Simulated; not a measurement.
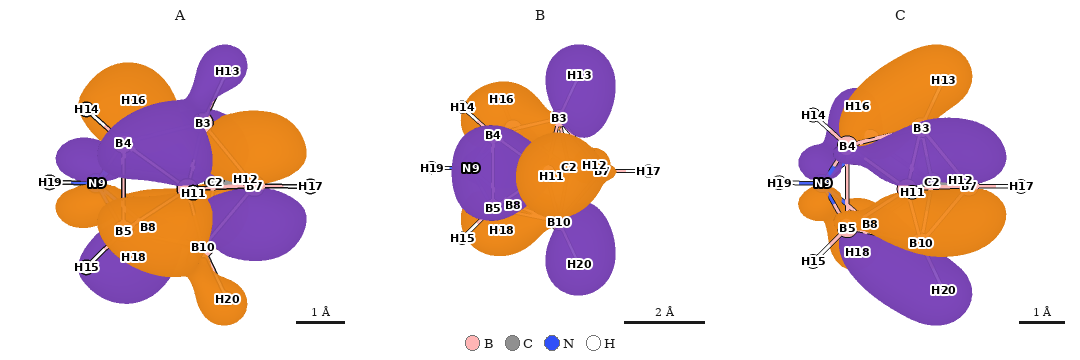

CH₁₀B₈N (charge +1). Three frontier orbitals at ±0.08 Å⁻³ᐟ² (orange and purple are the two phases), in no order.

Geometry: r2SCAN-D4/def2-SVP.

Level of theory: RKS PBE0-D4/def2-TZVP.

Input file:

```
crystal:
  periodic: [false, false, false]
  atoms:
    - {symbol: B, position_ang: [0.200108, 0.595637, -1.396979]}
    - {symbol: C, position_ang: [-0.212183, 0.792983, 1.051464]}
    - {symbol: B, position_ang: [1.270985, 0.784207, 0.097358]}
    - {symbol: B, position_ang: [1.098645, -0.803983, -0.700500]}
    - {symbol: B, position_ang: [-0.734488, -0.894924, -1.001878]}
    - {symbol: B, position_ang: [0.820968, -0.566115, 1.124570]}
    - {symbol: B, position_ang: [-0.053413, 1.827134, -0.226455]}
    - {symbol: B, position_ang: [-1.078563, -0.660347, 0.812284]}
    - {symbol: N, position_ang: [0.043811, -1.583111, 0.211131]}
    - {symbol: B, position_ang: [-1.304837, 0.656425, -0.326097]}
    - {symbol: H, position_ang: [0.373796, 0.889274, -2.542160]}
    - {symbol: H, position_ang: [-0.394473, 1.288361, 2.010804]}
    - {symbol: H, position_ang: [2.292354, 1.326100, 0.398489]}
    - {symbol: H, position_ang: [1.955712, -1.455106, -1.207955]}
    - {symbol: H, position_ang: [-1.317662, -1.617469, -1.746102]}
    - {symbol: H, position_ang: [1.377306, -0.963970, 2.096655]}
    - {symbol: H, position_ang: [-0.116475, 3.013623, -0.200821]}
    - {symbol: H, position_ang: [-1.875144, -1.125293, 1.561972]}
    - {symbol: H, position_ang: [0.069629, -2.595963, 0.359771]}
    - {symbol: H, position_ang: [-2.416087, 1.092548, -0.375551]}
basis:
  gaussian: {orbitals: def2-TZVP, initial_orbitals: start.molden}
total_charge: 1
hamiltonian: {xc: pbe0, dispersion: d4}
scf: {omitted_lower_state_checks: [starts]}
output: {orbitals: {seedname: orbitals}}
```

Command:

```sh
dft run in.yaml --threads 6 --pin off --events-out ev --progress --plain --max-ram 7833MiB
```

Which picture is the HOMO−1, the HOMO and the LUMO?

Answer. B is the HOMO−1 (−14.00 eV). By Hirshfeld shares it lies mainly on B1 (about 15 %), B4 (about 10 %), B5 (about 10 %), H11 (about 10 %), B10 (about 10 %) and B3 (about 10 %). C is the HOMO (−13.66 eV). By Hirshfeld shares it lies mainly on B3 (about 15 %), B10 (about 15 %), B7 (about 15 %) and B1 (about 10 %). A is the LUMO (−6.71 eV). It lies mainly on B7 (about 15 %), B1 (about 10 %), C2 (about 10 %), B6 (about 10 %), B8 (about 10 %), B4 (about 10 %) and B5 (about 10 %).

What is the HOMO–LUMO gap?

Answer. 6.95 eV between the orbital energies.

The PBE0-D4/def2-TZVP single point behind this (20 atoms in its input) took 15 s of wall time on 6 threads of Intel Xeon at 2.5 GHz. The host was shared, and the program was a development build.
